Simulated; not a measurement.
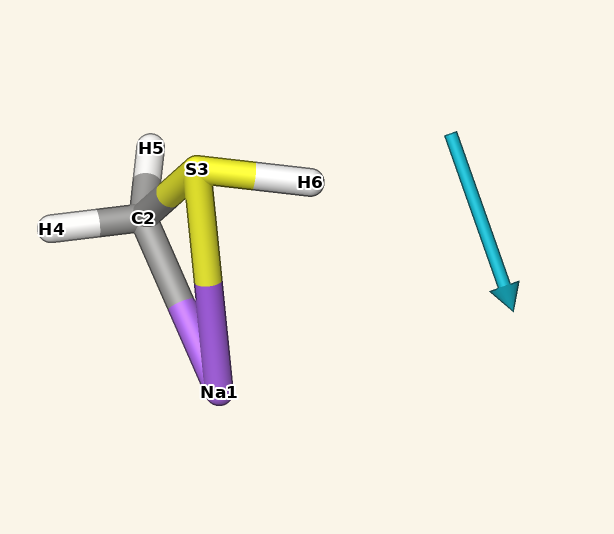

The arrow beside the molecule shows the direction of the dipole moment, from the negative to the positive end (its length means nothing). The computed structure is the end point of a PBE0-D4/def2-TZVP optimisation. No frequency run is at hand to confirm it as a minimum. Properties computed with RKS PBE0-D4/def2-TZVP.

How large is the dipole moment?

6.67 D; it points from the side of H5 to the side of Na1 (the outermost atoms at the two ends).

Timing: the PBE0-D4/def2-TZVP run behind this (6 atoms in its input) took 16 s of wall time on 2 threads of Arm Neoverse V1. The host was shared, and the program was a development build.
